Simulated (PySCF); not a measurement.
Excited-state calculation of C$_{5}$H$_{12}$N (charge +1)

System: C$_{5}$H$_{12}$N, charge +1.
Method: TDDFT PBE0/def2-SVPD, vertical, gas phase, core orbitals frozen in the response (PySCF 2.14.0).

The geometry comes from this level: GFN2-xTB.

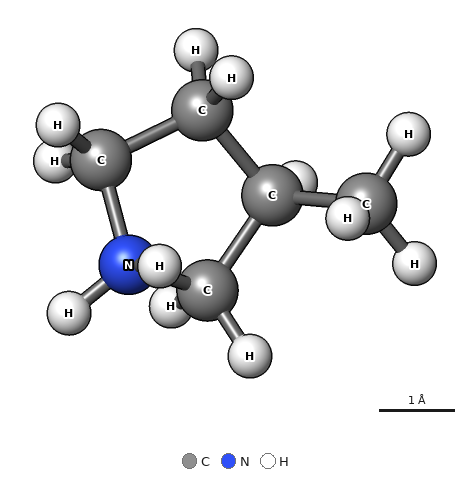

Figure 1. The input geometry (ball-and-stick view, seen at a tilt).

The input:
```
{"job": {"kind": "uv", "xc": "PBE0", "basis": "def2-SVPD", "nstates": 6, "ntriplets": 2}, "charge": 1, "multiplicity": 1}
C      1.964543    -0.134366     0.268975
C      0.694126    -0.264040    -0.564636
C     -0.059617     1.081769    -0.677768
C     -1.471408     0.804945    -0.167755
N     -1.266365    -0.312399     0.789141
C     -0.322838    -1.217836     0.084643
H      2.641389     0.576753    -0.195269
H      1.750432     0.211510     1.278399
H      2.480480    -1.088651     0.331581
H      0.966768    -0.638388    -1.551499
H      0.430668     1.835306    -0.061903
H     -0.077745     1.454319    -1.698434
H     -1.933659     1.663480     0.317246
H     -2.121433     0.455517    -0.971315
H     -0.810645     0.049833     1.634352
H     -2.137317    -0.775565     1.064013
H      0.142385    -1.918189     0.777188
H     -0.878523    -1.777678    -0.668616
```

The first line tells a small driver script what to run in PySCF; the rest is the geometry in Å.

Run on 1 CPU thread, shared host.

Run as:
```bash
OMP_NUM_THREADS=1 python <driver script> task.json out
```

Output:
```
coarse grid: 13936 points
cycle   1  E = -251.7291686730  dE =  8.690e-01  |g| = 3.901e-01  |ddm| = 6.625e+00
cycle   2  E = -251.7238816659  dE =  5.287e-03  |g| = 4.502e-01  |ddm| = 2.002e+00
cycle   3  E = -251.7725137896  dE = -4.863e-02  |g| = 4.823e-02  |ddm| = 8.756e-01
cycle   4  E = -251.7729118186  dE = -3.980e-04  |g| = 1.916e-02  |ddm| = 1.068e-01
cycle   5  E = -251.7729901981  dE = -7.838e-05  |g| = 4.891e-03  |ddm| = 3.450e-02
cycle   6  E = -251.7729958191  dE = -5.621e-06  |g| = 9.320e-04  |ddm| = 1.350e-02
final grid: 131496 points
cycle   7  E = -251.8066461270  dE = -5.441e-05  |g| = 8.870e-03  |ddm| = 1.791e-01
cycle   8  E = -251.8066390964  dE =  7.031e-06  |g| = 1.046e-02  |ddm| = 3.156e-02
cycle   9  E = -251.8066666373  dE = -2.754e-05  |g| = 6.384e-04  |ddm| = 1.775e-02
cycle  10  E = -251.8066667206  dE = -8.327e-08  |g| = 2.196e-04  |ddm| = 2.028e-03
cycle  11  E = -251.8066667308  dE = -1.022e-08  |g| = 5.350e-05  |ddm| = 4.385e-04
cycle  12  E = -251.8066667314  dE = -5.676e-10  |g| = 1.461e-05  |ddm| = 1.708e-04
```

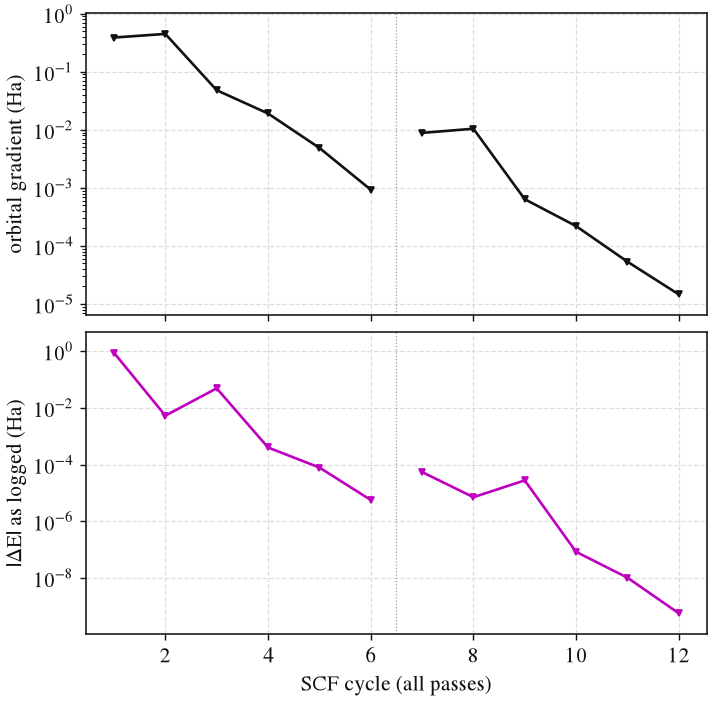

Figure 2. Convergence of the self-consistent field: orbital gradient and size of the energy change against the SCF cycle. The dotted line marks the change from a coarse to the final integration grid. The first 6 cycles use a coarse grid, the final grid takes over at cycle 7, and the field converges after 12 cycles in all.

```
converged SCF energy = -251.8066667314

Static polarisability (au): isotropic 59.712, principal 53.928 59.907 65.301

Singlet excitations
state   eV       nm        f      main configurations
  1   8.2392    150.5   0.00369   H->L 0.97
  2   8.3719    148.1   0.01243   H-1->L 0.97
  3   8.6024    144.1   0.00670   H-2->L 0.97
  4   9.2838    133.5   0.01110   H->L+1 0.97
  5   9.3574    132.5   0.00310   H-1->L+1 0.59, H-3->L 0.39
  6   9.3964    131.9   0.00111   H-3->L 0.57, H-1->L+1 0.39

Triplet excitations (Tamm-Dancoff, eV): 8.1316 8.2767
```

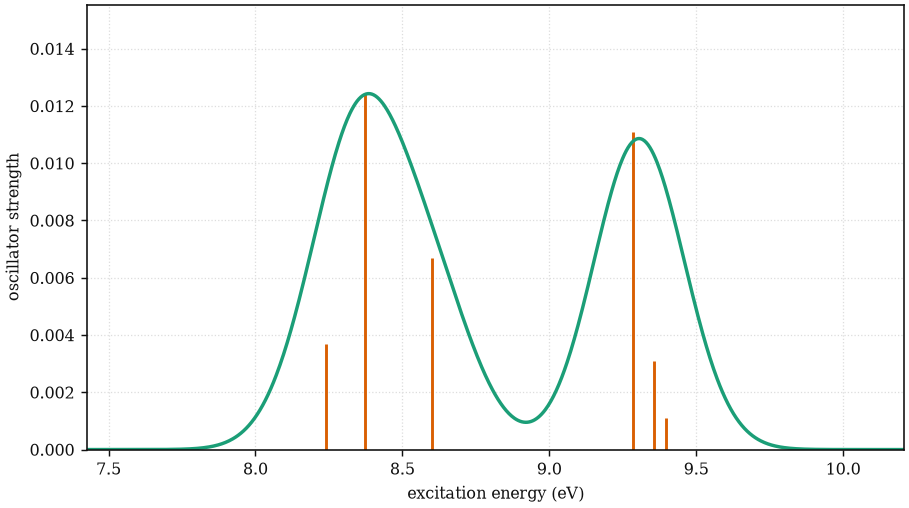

Figure 3. Computed excitations as sticks (degenerate states added up, dark ones marked on the axis), with a Gaussian envelope of 0.35 eV full width at half maximum, scaled to the tallest. Of the 6 states the lowest lies at 8.24 eV (f = 0.004); the strongest line is at 8.37 eV, or 148 nm (f = 0.012).

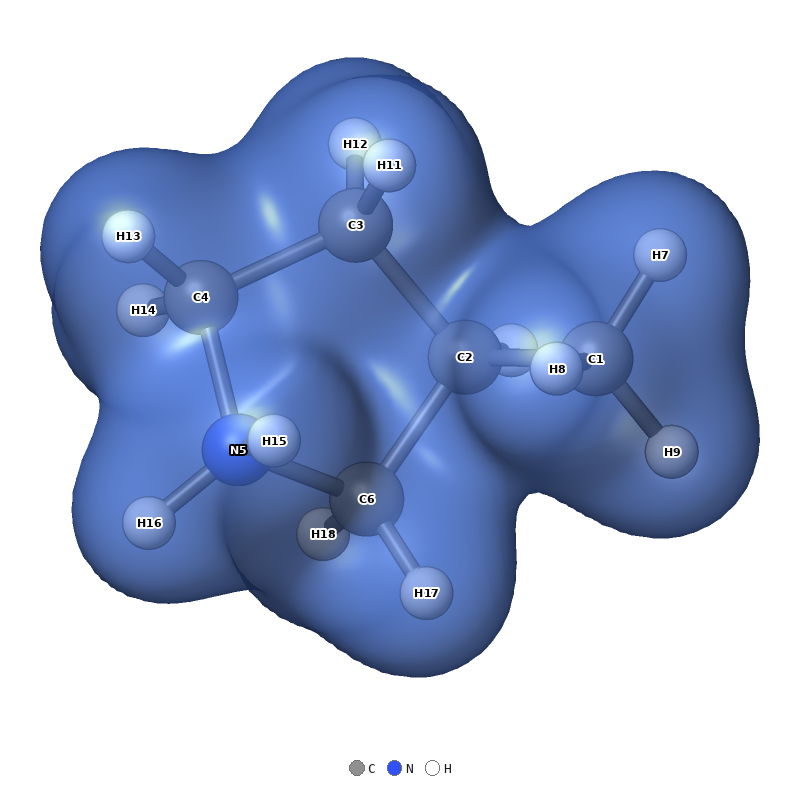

Figure 4. Isosurface of the total electron density at 0.1 e/Å³ (blue), seen face on. At this value the surface is in one piece. On the grid the lowest density along these lines, outside the cores, is 1.6 e/Å³ (C–N, 1.49 Å), 1.6 e/Å³ (C–C, 1.53 Å), 2.3 e/Å³ (N–H, 1.02 Å) and 1.9 e/Å³ (C–H, 1.09 Å).

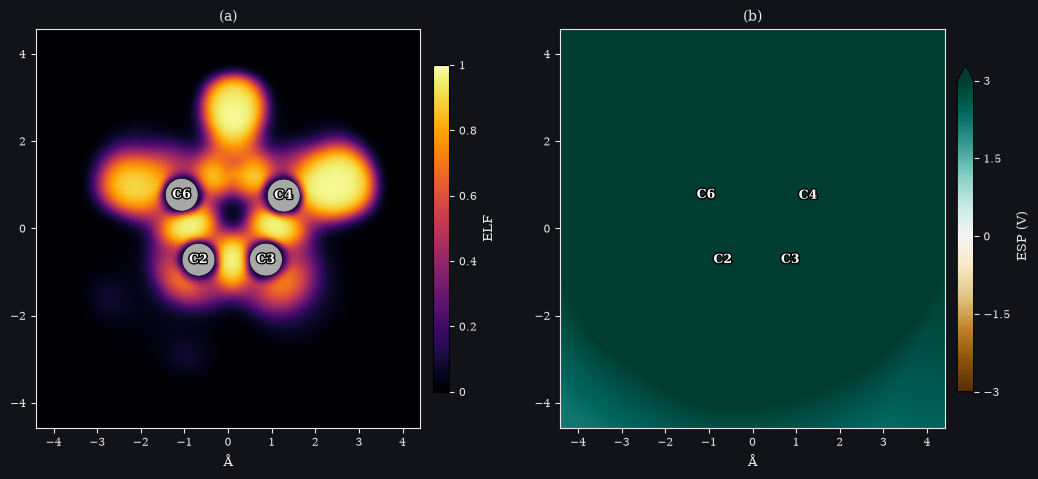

Figure 5. (a) ELF; (b) electrostatic potential on the plane of atoms C3, C2 and C6. Grey discs, where drawn, cover atomic cores. Atoms in the plane: C. The potential has no marked negative region in this plane.

Results in brief:

| quantity | value |
| --- | --- |
| outcome | converged |
| total energy | −251.806667 hartree |
| HOMO | −13.80 eV |
| LUMO | −4.46 eV |
| mean polarisability | 59.71 a.u. |
| lowest singlet excitation | 8.24 eV |
| wall time | 35 s |
| peak memory | 0.92 GiB |

Hardware: one thread of Arm Neoverse V2. The machine was shared with other jobs.
